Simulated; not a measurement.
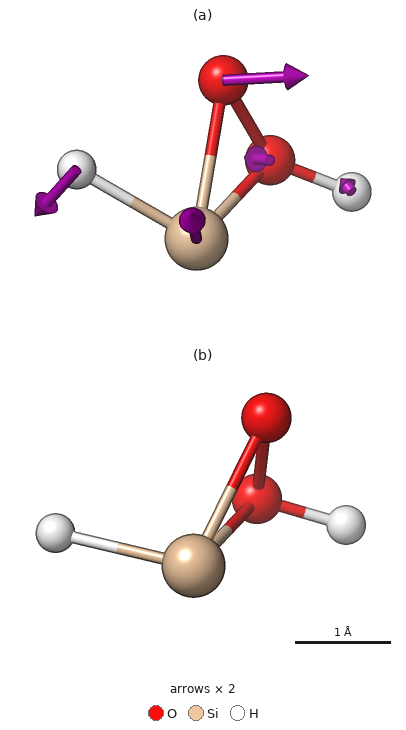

The structure of SiH$_{2}$O$_{2}$ before (top) and after (bottom) a relaxation, at one scale. The purple arrows give the displacements, 2 times their true length.

A ball-and-stick model, seen at a tilt.

Level of theory: RKS PBE-D4/def2-SVP. Settings: force threshold 0.03 eV/Å; at most 250 steps.

Summarise the run.

The largest move after the best rigid fit is that of an O atom, 0.47 Å. Largest moves by element: O 0.47 Å, Si 0.42 Å, H 0.41 Å. Some distances before and after: O–Si 1.617 → 2.010 Å, O–O 1.320 → 1.496 Å, O–Si 1.712 → 1.816 Å, H–Si 1.472 → 1.554 Å. Bond angles that change, for instance: O–O–H 138.2° → 101.3°, O–Si–H 71.4° → 97.1°, O–Si–H 105.0° → 89.5°. Among other motions, torsion angles change about O–Si by about 50°. Over 6 geometry steps the energy falls by 3.406 eV. Largest force component: 7.7 eV/Å at the start, 0.012 eV/Å at the end. The run took 5.5 s on 2 threads of Arm Neoverse V1 (shared host).
